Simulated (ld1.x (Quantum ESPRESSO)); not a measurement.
## Pseudopotential generation for Hg

- system: mercury (Hg, Z = 80), core [Kr] 4d10 4f14, reference valence 5s2 5p6 5d10 6s1 6p0 (an ion of charge +1), valence charge 20.
- method: ultrasoft potential, PBE, scalar-relativistic, made with ld1.x (Quantum ESPRESSO) 7.5

Input:
```
 &input
   title='Hg', zed=80., rel=1, dft='PBE', iswitch=3,
   config='[Xe] 4f14 5d10 6s1 6p0',
   nld=3, rlderiv=2.45, eminld=-11.0, emaxld=5.0, deld=0.04
 /
 &inputp
   pseudotype=3, tm=.true., lloc=-1, rcloc=1.50,
   nlcc=.true., new_core_ps=.true., rcore=0.55,
   which_augfun='PSQ', rmatch_augfun_nc=.true.,
   file_pseudopw='Hg.UPF', file_wfcaegen='ae.wfc', file_wfcncgen='nc.wfc', file_beta='beta', file_chi='chi', file_wfcusgen='us.wfc'
 /
6
5S  1  0   2.00   0.00  1.15  1.20  0.0
6S  2  0   1.00   0.00  1.15  1.20  0.0
5P  2  1   6.00   0.00  1.50  1.65  0.0
6P  3  1   0.00   0.00  1.50  1.65  0.0
5D  3  2  10.00   0.00  1.80  2.25  0.0
5D  3  2   0.00  -1.00  1.80  2.25  0.0
 &test
   configts(1)='5s2 5p6 5d10 6s1 6p0'
 /
```

Launched with:
```bash
ld1.x < Hg.in > Hg.out
```

Output:
```
     Program LD1 v.7.5
     --------------------------- All-electron run ----------------------------

     Hg
     scalar relativistic calculation

     atomic number is 80.00
     dft =PBE   lsd =0 sic =0 latt =0  beta=0.20 tr2=1.0E-14
     Exchange-correlation= PBE
                           (   1   4   3   4   0   0   0)
     mesh =1279 r(mesh) =  98.78773 a.u. xmin = -7.00 dx = 0.01250
     1 Ry =  13.60569312 eV, c = 137.03599908

     n l     nl                  e(Ry)          e(Ha)          e(eV)
     1 0     1S 1( 2.00)     -6114.8869     -3057.4434    -83197.2744
     2 0     2S 1( 2.00)     -1084.2784      -542.1392    -14752.3596
     2 1     2P 1( 6.00)      -934.9058      -467.4529    -12720.0418
     3 0     3S 1( 2.00)      -257.8085      -128.9043     -3507.6635
     3 1     3P 1( 6.00)      -214.6619      -107.3310     -2920.6242
     4 0     4S 1( 2.00)       -57.2039       -28.6019      -778.2984
     4 1     4P 1( 6.00)       -43.0617       -21.5308      -585.8839
     3 2     3D 1(10.00)      -169.3220       -84.6610     -2303.7430
     5 0     5S 1( 2.00)        -9.3532        -4.6766      -127.2568
     5 1     5P 1( 6.00)        -5.5582        -2.7791       -75.6237
     4 2     4D 1(10.00)       -26.2967       -13.1484      -357.7849
     4 3     4F 1(14.00)        -7.7122        -3.8561      -104.9295
     5 2     5D 1(10.00)        -1.3849        -0.6924       -18.8419
     6 0     6S 1( 1.00)        -1.0814        -0.5407       -14.7126
     6 1     6P 1( 0.00)        -0.5474        -0.2737        -7.4481

     final scf error:  7.0E-16 reached in  31 iterations

     Etot =  -39244.647215 Ry,  -19622.323607 Ha, -533950.626723 eV

     Ekin =   44068.478223 Ry,   22034.239111 Ha,  599582.191098 eV
     Encl =  -97730.921614 Ry,  -48865.460807 Ha,-1329696.928102 eV
     Eh   =   15157.961560 Ry,    7578.980780 Ha,  206234.573351 eV
     Exc  =    -740.165384 Ry,    -370.082692 Ha,  -10070.463070 eV

     normalization and overlap integrals

     s(1S/1S) =  1.000000  <r> =   0.0166  <r2> =    0.0004  r(max) =   0.0102
     s(2S/2S) =  1.000000  <r> =   0.0699  <r2> =    0.0058  r(max) =   0.0589
     s(2P/2P) =  1.000000  <r> =   0.0633  <r2> =    0.0049  r(max) =   0.0488
     s(3S/3S) =  1.000000  <r> =   0.1806  <r2> =    0.0373  r(max) =   0.1662
     s(3P/3P) =  1.000000  <r> =   0.1821  <r2> =    0.0385  r(max) =   0.1662
     s(4S/4S) =  1.000000  <r> =   0.3992  <r2> =    0.1798  r(max) =   0.3746
     s(4P/4P) =  1.000000  <r> =   0.4254  <r2> =    0.2057  r(max) =   0.3938
     s(3D/3D) =  1.000000  <r> =   0.1650  <r2> =    0.0319  r(max) =   0.1361
     s(5S/5S) =  1.000000  <r> =   0.9017  <r2> =    0.9120  r(max) =   0.8232
     s(5P/5P) =  1.000000  <r> =   1.0398  <r2> =    1.2223  r(max) =   0.9328
     s(4D/4D) =  1.000000  <r> =   0.4489  <r2> =    0.2327  r(max) =   0.4037
     s(4F/4F) =  1.000000  <r> =   0.4826  <r2> =    0.2811  r(max) =   0.3653
     s(5D/5D) =  1.000000  <r> =   1.4704  <r2> =    2.5549  r(max) =   1.1682
     s(6S/6S) =  1.000000  <r> =   2.5116  <r2> =    7.1527  r(max) =   2.1286
     s(6P/6P) =  1.000000  <r> =   3.4582  <r2> =   13.6686  r(max) =   2.8733

     ------------------------ End of All-electron run ------------------------

     --------------------- Generating US pseudopotential ---------------------

      Generating local potential from pseudized AE potential:
      Matching radius rcloc =   1.5000

      Local pseudo, rcloc= 1.481 Estimated cut-off energy=    11.34 Ry

      Computing core charge for nlcc:

       r > 0.55 : true rho core
      Core charge pseudized with two Bessel functions
      Integrated core pseudo-charge :  43.75
      Wfc-us  5S rcutus= 1.213  Estimated cut-off energy=    35.95 Ry
      Wfc-us  6S rcutus= 1.213  Estimated cut-off energy=    66.11 Ry
      Wfc-us  5P rcutus= 1.637  Estimated cut-off energy=    32.12 Ry
      Wfc-us  6P rcutus= 1.637  Estimated cut-off energy=    59.16 Ry
      Wfc-us  5D rcutus= 2.266  Estimated cut-off energy=    23.29 Ry
      Wfc-us  5D rcutus= 2.266  Estimated cut-off energy=    28.65 Ry

     Q pseudized with Bessel functions
     Expected ecutrho=     261.4913 due to l1=  0   l2=  2

 %%%%%%%%%%%%%%%%%%%%%%%%%%%%%%%%%%%%%%%%%%%%%%%%%%%%%%%%%%%%%%%%%%%%%%%%%%%%%%
     Error in routine chargeps (1):
     negative rho
 %%%%%%%%%%%%%%%%%%%%%%%%%%%%%%%%%%%%%%%%%%%%%%%%%%%%%%%%%%%%%%%%%%%%%%%%%%%%%%

     stopping ...
```

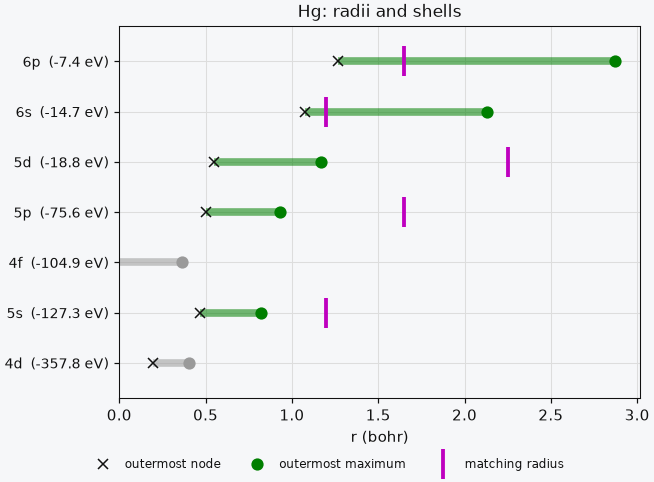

Figure 1. Outer shells of the all-electron reference atom: each bar runs from the outermost node (or the nucleus) to the outermost maximum of u(r); the tick is the radius chosen for the pseudo-wave. Shells without a tick have no pseudo-wave of their own. Levels, nodes and maxima are from ld1.x, scalar-relativistic.

- Radii against the shells: 5s: 1.20 bohr, outside the maximum; 5p: 1.65 bohr, outside the maximum; 5d: 2.25 bohr, outside the maximum; 6s: 1.20 bohr, between node and maximum; 6p: 1.65 bohr, between node and maximum.

What the run reported:

- outcome: ended with an error
- hardware: 1 CPU thread, shared host

What went wrong:

The generator stopped with the message “chargeps: negative rho”. In words: the spherical valence density built from the smooth waves and the augmentation charge turned negative at some radius.

Run time: the calculation behind this lasted 0.2 s of wall time on one thread (processor not recorded).
